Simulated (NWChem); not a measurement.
C3H6O (charge −1): energy and gradient calculation

The run: energy and gradient calculation of C3H6O, charge −1, multiplicity 2, SMILES CC[CH][O-]. Method and program: HF/def2-SVP, UHF (NWChem 7.3.0).

The geometry comes from this level: GFN2-xTB.

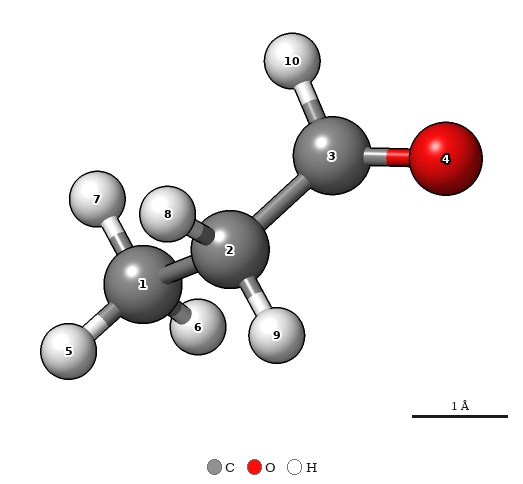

Figure 1. The structure (ball-and-stick view, seen at a tilt; atoms are numbered from 1 in the order of the input). Bond lengths as drawn: C–C 1.52 to 1.54 Å, C–H 1.09 to 1.12 Å and C–O 1.31 Å.

### Results in brief

```json
{"quantity": "outcome", "value": "converged"}
{"quantity": "total energy", "value": "−191.723973 hartree"}
{"quantity": "basis functions", "value": "86"}
{"quantity": "largest force", "value": "2.172 eV/Å"}
{"quantity": "⟨S²⟩", "value": "0.765"}
{"quantity": "hardware", "value": "1 thread of AMD EPYC (Zen 3), 16 GiB of memory available, shared host"}
{"quantity": "wall time", "value": "27 s"}
{"quantity": "peak memory", "value": "0.098 GiB"}
```

### Input
```
start input
title "C3H6O hf"
memory stack 880 mb heap 220 mb global 1100 mb
charge -1
geometry units angstrom noautosym nocenter noautoz
 C        0.363980       1.135380      -0.134950
 C       -0.558420      -0.079510       0.038240
 C        0.212960      -1.384460       0.017210
 O       -0.310610      -2.475020      -0.489220
 H       -0.192810       2.078380      -0.108260
 H        0.895030       1.073770      -1.084140
 H        1.105630       1.154710       0.664370
 H       -1.132750       0.083150       0.982160
 H       -1.289710      -0.099700      -0.776400
 H        0.906690      -1.486700       0.890980
end
basis "ao basis" spherical bse
 * library def2-SVP
end
scf
 doublet
 uhf
 thresh 1e-08
 maxiter 80
 noprint "final vectors analysis"
end
task scf gradient
```

Launch command:
```bash
nwchem input.nw > input.out
```

### Log
```
Northwest Computational Chemistry Package (NWChem) 7.3.0
             --------------------------------------------------------

           Job information
           ---------------

    nwchem branch   = 7.3.0
    use scalapack   = T
    input           = input.nw
    prefix          = input.
    data base       = ./input.db
    status          = startup
    nproc           =        1

           Memory information
           ------------------

    heap     =     28835840 doubles =      220.0 Mbytes
    stack    =    115343357 doubles =      880.0 Mbytes
    global   =    144179200 doubles =     1100.0 Mbytes (distinct from heap & stack)
    total    =    288358397 doubles =     2200.0 Mbytes
    verify   = yes
    hardfail = no

           Directory information
           ---------------------

  0 permanent = .
  0 scratch   = .

                                NWChem Input Module
                                -------------------

                                     C3H6O hf
                                     --------

 Scaling coordinates for geometry "geometry" by  1.889725989
 (inverse scale =  0.529177249)

                             Geometry "geometry" -> ""
                             -------------------------

 Output coordinates in angstroms (scale by  1.889725989 to convert to a.u.)

  No.       Tag          Charge          X              Y              Z
 ---- ---------------- ---------- -------------- -------------- --------------
    1 C                    6.0000     0.36398000     1.13538000    -0.13495000
    2 C                    6.0000    -0.55842000    -0.07951000     0.03824000
    3 C                    6.0000     0.21296000    -1.38446000     0.01721000
    4 O                    8.0000    -0.31061000    -2.47502000    -0.48922000
    5 H                    1.0000    -0.19281000     2.07838000    -0.10826000
    6 H                    1.0000     0.89503000     1.07377000    -1.08414000
    7 H                    1.0000     1.10563000     1.15471000     0.66437000
    8 H                    1.0000    -1.13275000     0.08315000     0.98216000
    9 H                    1.0000    -1.28971000    -0.09970000    -0.77640000
   10 H                    1.0000     0.90669000    -1.48670000     0.89098000

      Atomic Mass
      -----------

      C                 12.000000
      O                 15.994910
      H                  1.007825

 Effective nuclear repulsion energy (a.u.)     113.7612445234

            Nuclear Dipole moment (a.u.)
            ----------------------------
        X                 Y               Z
 ---------------- ---------------- ----------------
    -3.9338047959   -35.8444926267    -7.2226272147

            XYZ format geometry
            -------------------
    10
 geometry
 C                     0.36398000     1.13538000    -0.13495000
 C                    -0.55842000    -0.07951000     0.03824000
 C                     0.21296000    -1.38446000     0.01721000
 O                    -0.31061000    -2.47502000    -0.48922000
 H                    -0.19281000     2.07838000    -0.10826000
 H                     0.89503000     1.07377000    -1.08414000
 H                     1.10563000     1.15471000     0.66437000
 H                    -1.13275000     0.08315000     0.98216000
 H                    -1.28971000    -0.09970000    -0.77640000
 H                     0.90669000    -1.48670000     0.89098000

 ==============================================================================
                                internuclear distances
 ------------------------------------------------------------------------------
       center one      |      center two      | atomic units |  angstroms
 ------------------------------------------------------------------------------
    2 C                |   1 C                |     2.90107  |     1.53518
    3 C                |   2 C                |     2.86489  |     1.51604
    4 O                |   3 C                |     2.47829  |     1.31146
    5 H                |   1 C                |     2.07007  |     1.09543
    6 H                |   1 C                |     2.05865  |     1.08939
    7 H                |   1 C                |     2.06087  |     1.09056
    8 H                |   2 C                |     2.11049  |     1.11683
    9 H                |   2 C                |     2.06908  |     1.09491
   10 H                |   3 C                |     2.11716  |     1.12035
 ------------------------------------------------------------------------------
                         number of included internuclear distances:          9
 ==============================================================================

 ==============================================================================
                                 internuclear angles
 ------------------------------------------------------------------------------
        center 1       |       center 2       |       center 3       |  degrees
 ------------------------------------------------------------------------------
    2 C                |   1 C                |   5 H                |   111.91
    2 C                |   1 C                |   6 H                |   110.27
    2 C                |   1 C                |   7 H                |   109.87
    5 H                |   1 C                |   6 H                |   108.52
    5 H                |   1 C                |   7 H                |   108.21
    6 H                |   1 C                |   7 H                |   107.95
    1 C                |   2 C                |   3 C                |   111.96
    1 C                |   2 C                |   8 H                |   106.80
    1 C                |   2 C                |   9 H                |   109.39
    3 C                |   2 C                |   8 H                |   113.50
    3 C                |   2 C                |   9 H                |   108.28
    8 H                |   2 C                |   9 H                |   106.74
    2 C                |   3 C                |   4 O                |   121.20
    2 C                |   3 C                |  10 H                |   112.51
    4 O                |   3 C                |  10 H                |   118.20
 ------------------------------------------------------------------------------
                            number of included internuclear angles:         15
 ==============================================================================

 Summary of "ao basis" -> "" (spherical)
 ------------------------------------------------------------------------------
       Tag                 Description            Shells   Functions and Types
 ---------------- ------------------------------  ------  ---------------------
 *                          def2-SVP                  on all atoms

                      Basis "ao basis" -> "ao basis" (spherical)
                      -----
  [basis functions not shown]

 Summary of "ao basis" -> "ao basis" (spherical)
 ------------------------------------------------------------------------------
       Tag                 Description            Shells   Functions and Types
 ---------------- ------------------------------  ------  ---------------------
 C                          def2-SVP                 6       14   3s2p1d
 O                          def2-SVP                 6       14   3s2p1d
 H                          def2-SVP                 3        5   2s1p

                                 NWChem SCF Module
                                 -----------------

                                     C3H6O hf

  ao basis        = "ao basis"
  functions       =    86
  atoms           =    10
  alpha electrons =    17
  beta  electrons =    16
  charge          =  -1.00
  wavefunction    = UHF
  input vectors   = atomic
  output vectors  = ./input.movecs
  use symmetry    = F
  symmetry adapt  = F

 Summary of "ao basis" -> "ao basis" (spherical)
 ------------------------------------------------------------------------------
       Tag                 Description            Shells   Functions and Types
 ---------------- ------------------------------  ------  ---------------------
 C                          def2-SVP                 6       14   3s2p1d
 O                          def2-SVP                 6       14   3s2p1d
 H                          def2-SVP                 3        5   2s1p

 Forming initial guess at       0.1s

      Superposition of Atomic Density Guess
      -------------------------------------

 Sum of atomic energies:        -190.56125950

 Renormalizing density from      32.00 to     33

      Non-variational initial energy
      ------------------------------

 Total energy =    -196.481631
 1-e energy   =    -497.484137
 2-e energy   =     187.241262
 HOMO         =       0.245152
 LUMO         =       0.328425

 Starting SCF solution at       0.3s

 ----------------------------------------------
         Quadratically convergent UHF

 Convergence threshold     :          1.000E-08
 Maximum no. of iterations :           80
 Integral*density screening:          1.000E-10
 ----------------------------------------------

              iter       energy          gnorm     gmax       time
             ----- ------------------- --------- --------- --------
                 1     -191.5979619479  8.71D-01  1.07D-01      1.0
                 2     -191.7047937158  2.89D-01  3.77D-02      2.5
                 3     -191.7236962094  2.04D-02  4.82D-03      5.1
                 4     -191.7239727008  6.44D-04  1.61D-04      9.8
                 5     -191.7239729853  7.52D-07  1.97D-07     17.2
                 6     -191.7239729853  9.53D-10  1.30D-10     23.8

       Final UHF  results
       ------------------

         Total SCF energy =   -191.723972985325
      One electron energy =   -493.531962152973
      Two electron energy =    188.046744644233
 Nuclear repulsion energy =    113.761244523415

                       Sz =      0.5000
                 Sz(Sz+1) =      0.7500
                      S^2 =      0.7652

        Time for solution =     23.5s

          Final alpha eigenvalues
          -----------------------

              1
    1  -20.2192
    2  -11.0577
    3  -11.0267
    4  -11.0014
    5   -1.0156
    6   -0.8417
    7   -0.6775
    8   -0.5407
    9   -0.4378
   10   -0.4019
   11   -0.3563
   12   -0.3362
   13   -0.3031
   14   -0.2840
   15   -0.2647
   16   -0.1321
   17   -0.0133
   18    0.3355
   19    0.3890
   20    0.3952
   21    0.4111
   22    0.4460
   23    0.4610
   24    0.5582
   25    0.6327
   26    0.6602
   27    0.7681

          Final beta eigenvalues
          ----------------------

              1
    1  -20.1997
    2  -11.0568
    3  -11.0285
    4  -10.9840
    5   -0.9688
    6   -0.8360
    7   -0.6649
    8   -0.5021
    9   -0.4320
   10   -0.3952
   11   -0.3480
   12   -0.3194
   13   -0.2920
   14   -0.2677
   15   -0.1190
   16   -0.1147
   17    0.3316
   18    0.3893
   19    0.3975
   20    0.4124
   21    0.4277
   22    0.4581
   23    0.4893
   24    0.5630
   25    0.6453
   26    0.6760
   27    0.7786

 center of mass
 --------------
 x =  -0.14493426 y =  -1.32528103 z =  -0.26716658

 moments of inertia (a.u.)
 ------------------
         442.853329422242         -41.623572871431          -5.302901022246
         -41.623572871431          70.997138102046         -34.459766220306
          -5.302901022246         -34.459766220306         464.365263770039

  Mulliken analysis of the total density
  --------------------------------------

    Atom       Charge   Shell Charges
 -----------   ------   -------------------------------------------------------
    1 C    6     6.03   1.99  0.86  0.18  2.03  0.93  0.04
    2 C    6     6.01   1.99  0.88  0.20  2.02  0.87  0.05
    3 C    6     5.98   1.99  0.85  0.29  1.92  0.85  0.08
    4 O    8     8.69   1.99  1.05  0.79  2.78  2.06  0.01
    5 H    1     1.04   0.77  0.25  0.02
    6 H    1     1.01   0.76  0.22  0.02
    7 H    1     1.01   0.77  0.22  0.02
    8 H    1     1.06   0.77  0.27  0.02
    9 H    1     1.03   0.77  0.24  0.02
   10 H    1     1.14   0.78  0.34  0.02

  Mulliken analysis of the alpha density
  --------------------------------------

    Atom       Charge   Shell Charges
 -----------   ------   -------------------------------------------------------
    1 C    6     3.02   0.99  0.43  0.09  1.02  0.47  0.02
    2 C    6     2.95   0.99  0.43  0.08  0.99  0.42  0.03
    3 C    6     3.36   0.99  0.45  0.21  1.15  0.52  0.04
    4 O    8     4.51   1.00  0.54  0.39  1.53  1.05  0.01
    5 H    1     0.52   0.39  0.13  0.01
    6 H    1     0.51   0.38  0.12  0.01
    7 H    1     0.51   0.38  0.11  0.01
    8 H    1     0.56   0.40  0.15  0.01
    9 H    1     0.51   0.39  0.12  0.01
   10 H    1     0.55   0.38  0.15  0.01

   Mulliken analysis of the beta density
   -------------------------------------

    Atom       Charge   Shell Charges
 -----------   ------   -------------------------------------------------------
    1 C    6     3.01   0.99  0.43  0.09  1.01  0.46  0.02
    2 C    6     3.06   0.99  0.44  0.12  1.03  0.46  0.02
    3 C    6     2.62   0.99  0.40  0.08  0.78  0.33  0.04
    4 O    8     4.18   1.00  0.51  0.40  1.25  1.02  0.01
    5 H    1     0.52   0.39  0.12  0.01
    6 H    1     0.50   0.38  0.11  0.01
    7 H    1     0.51   0.38  0.11  0.01
    8 H    1     0.50   0.37  0.12  0.01
    9 H    1     0.51   0.38  0.12  0.01
   10 H    1     0.60   0.40  0.19  0.01

   Mulliken analysis of the spin density
   -------------------------------------

    Atom       Charge   Shell Charges
 -----------   ------   -------------------------------------------------------
    1 C    6     0.02   0.00  0.01  0.00  0.01  0.00 -0.00
    2 C    6    -0.12  -0.00 -0.01 -0.04 -0.04 -0.04  0.01
    3 C    6     0.74   0.00  0.05  0.14  0.37  0.19 -0.00
    4 O    8     0.33  -0.00  0.03 -0.01  0.29  0.03 -0.00
    5 H    1     0.01   0.00  0.01 -0.00
    6 H    1     0.01  -0.00  0.01  0.00
    7 H    1    -0.00  -0.00 -0.00  0.00
    8 H    1     0.06   0.03  0.04 -0.00
    9 H    1     0.00   0.00 -0.00 -0.00
   10 H    1    -0.05  -0.02 -0.03  0.00

       Multipole analysis of the density wrt the origin
       ------------------------------------------------

     L   x y z        total         alpha         beta         nuclear
     -   - - -        -----         -----         ----         -------
     0   0 0 0     -1.000000    -17.000000    -16.000000     32.000000

     1   1 0 0      0.179254      1.921793      2.191266     -3.933805
     1   0 1 0      3.375983     21.076203     18.144273    -35.844493
     1   0 0 1      0.612579      4.119429      3.715777     -7.222627

     2   2 0 0    -22.725988    -29.327157    -27.463426     34.064596
     2   1 1 0     -1.446022    -14.241112    -14.525264     27.320354
     2   1 0 1     -0.105167     -1.991354     -2.743768      4.629955
     2   0 2 0    -39.492565   -163.455717   -152.122108    276.085260
     2   0 1 1     -3.200660    -14.702489    -12.847834     24.349663
     2   0 0 2    -22.292441    -22.733697    -21.071755     21.513011

                              NWChem Gradients Module
                              -----------------------

                                     C3H6O hf

  wavefunction    =   UHF

                         UHF ENERGY GRADIENTS

    atom               coordinates                        gradient
                 x          y          z           x          y          z
   1 C       0.687822   2.145557  -0.255019    0.007413   0.003495  -0.000760
   2 C      -1.055261  -0.150252   0.072263   -0.002690  -0.004703  -0.004656
   3 C       0.402436  -2.616250   0.032522    0.010086   0.036977   0.017754
   4 O      -0.586968  -4.677110  -0.924492   -0.011790  -0.032624  -0.016321
   5 H      -0.364358   3.927569  -0.204582   -0.000561  -0.002943  -0.000806
   6 H       1.691361   2.029131  -2.048728   -0.002005  -0.000292   0.001632
   7 H       2.089338   2.182085   1.255477   -0.002927  -0.001639  -0.001311
   8 H      -2.140587   0.157131   1.856013    0.000540   0.001473   0.004745
   9 H      -2.437199  -0.188406  -1.467183    0.000407   0.001858  -0.000450
  10 H       1.713396  -2.809456   1.683708    0.001528  -0.001601   0.000173

                 ----------------------------------------
                 |  Time  |  1-e(secs)   |  2-e(secs)   |
                 ----------------------------------------
                 |  CPU   |       0.01   |       2.09   |
                 ----------------------------------------
                 |  WALL  |       0.01   |       2.09   |
                 ----------------------------------------

 Task  times  cpu:       25.9s     wall:       25.9s
 Total times  cpu:       25.9s     wall:       25.9s
```

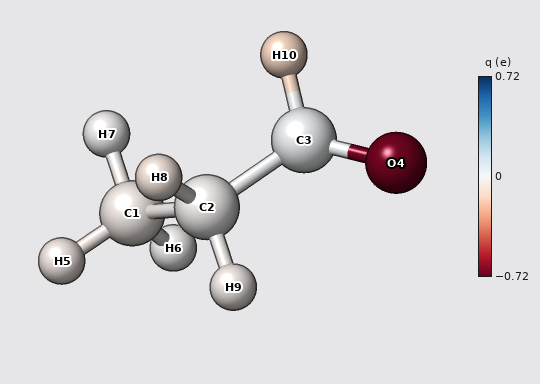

Figure 2. Mulliken charges, as the colour of each atom (ball-and-stick view, seen at a tilt; atoms are numbered from 1 in the order of the input). By element: C −0.03 to +0.02, O −0.69 and H −0.14 to −0.01 e.
